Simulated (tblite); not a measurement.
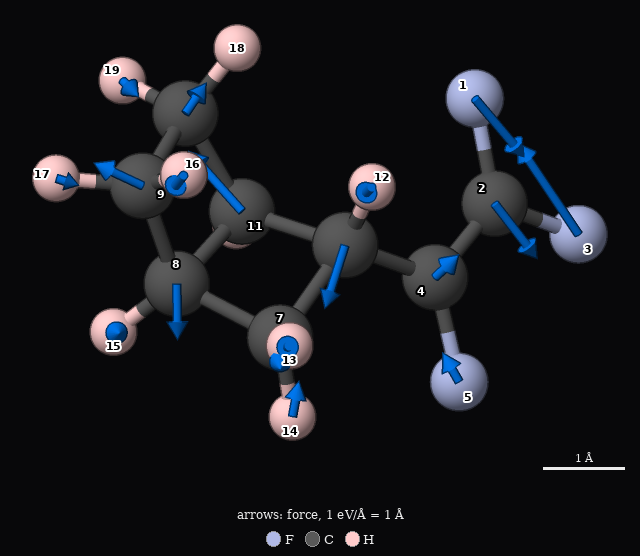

Starting geometry of C8H9F3 with the computed forces as blue arrows. The picture is a ball-and-stick view, seen from a free direction.

All numbers below come from GFN2-xTB geometry optimisation, gas phase (tblite 0.8.0). 

> What follows when this structure is relaxed?

It isn't relaxed: the largest force vector, on an F atom, is 1.47 eV/Å. The final displacements have little in common with the starting forces (cosine between the two patterns 0.15). After 119 geometry steps the energy has fallen by 0.364 eV. The largest move after the best rigid fit is that of an F atom, 1.34 Å. By element the largest moves are F 1.34 Å, H 0.60 Å, C 0.46 Å. Near-neighbour distances that change, for instance: C–F 1.364 → 1.326 Å, C–C 1.522 → 1.541 Å, C–H 1.107 → 1.088 Å, C–F 1.345 → 1.331 Å. Among the angles between lasting bonds that change: F–C–F 118.9° → 110.6°, F–C–C 119.9° → 126.4°, C–C–H 117.4° → 123.6°. Groups turn about C–C by about 50°.

Timing: the GFN2-xTB geometry optimisation behind this (20 atoms in its input) took 1.4 s (wall time) on 2 threads of Intel Xeon, with a peak memory of 0.18 GiB. The host was shared with other jobs.
